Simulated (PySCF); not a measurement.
Consider C4H13PSi2 (SMILES [SiH3]P[SiH2]C1CCC1).

```csv
atom,x (Å),y (Å),z (Å)
Si,3.0391,-0.0305,-0.6053
P,2.3828,-1.5991,0.8852
Si,0.2886,-1.9544,0.0845
C,-0.8167,-0.5097,0.5603
C,-0.6273,0.8617,-0.1407
C,-2.1590,1.0154,-0.1783
C,-2.2868,-0.4998,0.0632
H,2.4812,-0.2224,-1.9811
H,2.6053,1.3047,-0.0973
H,4.5310,-0.0569,-0.6805
H,2.9706,-2.6848,0.1627
H,0.2747,-2.1136,-1.4066
H,-0.2037,-3.2277,0.6987
H,-0.7880,-0.3794,1.6553
H,-0.0434,1.6244,0.3954
H,-0.2045,0.7550,-1.1532
H,-2.5275,1.5956,0.6816
H,-2.6092,1.4274,-1.0942
H,-3.0579,-0.8518,0.7647
H,-2.4069,-1.0518,-0.8835
```

Geometry: PBE0-D3(BJ)/def2-SVP.

These are results of PBE0/pcSseg-1, SCF density, gas phase, non-relativistic in PySCF 2.14.0, not measurements.

**Predict the electron density and electron localisation function between the atoms.**

C–Si (1.88 Å): ρ at the midpoint is about 0.95 e/Å³; the ELF peaks at about 0.95 between the atoms (localised, covalent bonding).
C–H (1.10 Å): the density is about 1.9 e/Å³ at the midpoint; the ELF climbs to about 1 towards the hydrogen, as it does in any bond to H: a covalent bond by its length.
Si–H (1.50 Å): ρ is about 0.76 e/Å³ halfway; the ELF climbs to about 1 towards the hydrogen.

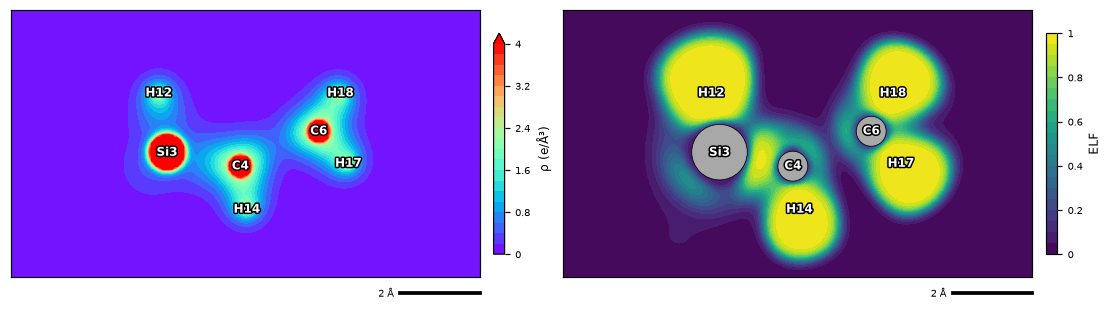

Computed electron density and electron localisation function on the plane of atoms C4, Si3 and H12, in this order. Grey discs cover the atomic cores in the ELF map. 

Cost: the PBE0/pcSseg-1 NMR shielding run behind this (20 atoms in its input) took 2.3 min on one thread of Intel Xeon at 2.5 GHz, with a peak memory of 0.97 GiB. The host was shared with other jobs.
